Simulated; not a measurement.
```csv
atom,x (Å),y (Å),z (Å)
C,1.1702,1.6328,0.8756
C,0.6429,0.3034,1.4141
C,1.6845,-0.8258,1.4146
Se,0.7540,-1.5930,-1.8587
Si,2.4014,-1.3216,-0.2642
H,2.0631,1.9660,1.4311
H,1.4498,1.5562,-0.1877
H,0.4098,2.4251,0.9573
H,0.2697,0.4461,2.4432
H,-0.2267,-0.0111,0.8122
H,1.2529,-1.7415,1.8564
H,2.5445,-0.5595,2.0585
H,3.1903,-2.5776,-0.1038
H,3.2824,-0.2761,-0.8555
H,0.0552,-2.6342,-1.0779
```

Geometry: B3LYP-D3(BJ)/def2-SVP.

Computed with isolated molecule in a Gaussian basis; Kohn-Sham density functional theory, functional PBE0.

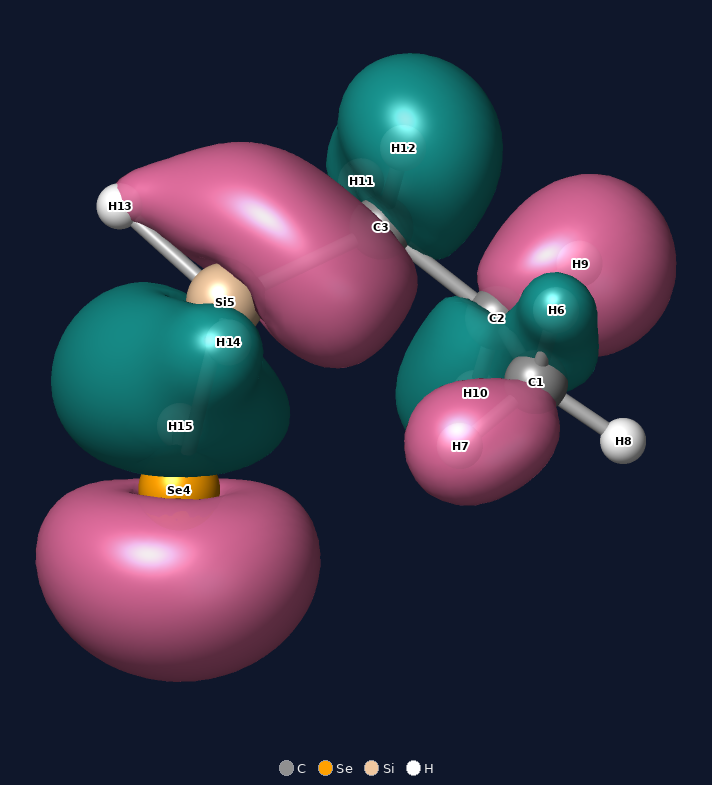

C3H10SeSi (SMILES CCC[SiH2][SeH]). The HOMO−1 at ±0.06 Å⁻³ᐟ² (teal and pink are the two phases), seen at a tilt.

### Where does this orbital lie, and at what energy?

It lies mainly on Se4 (about 35 %), C3 (about 20 %), Si5 (about 20 %) and C2 (about 10 %). Its energy is −8.49 eV.

Timing: the run behind this (15 atoms in its input) took 6.3 s (wall time) on 4 threads of Arm Neoverse V1. The host was shared, so the time is rough. The program was a development build.
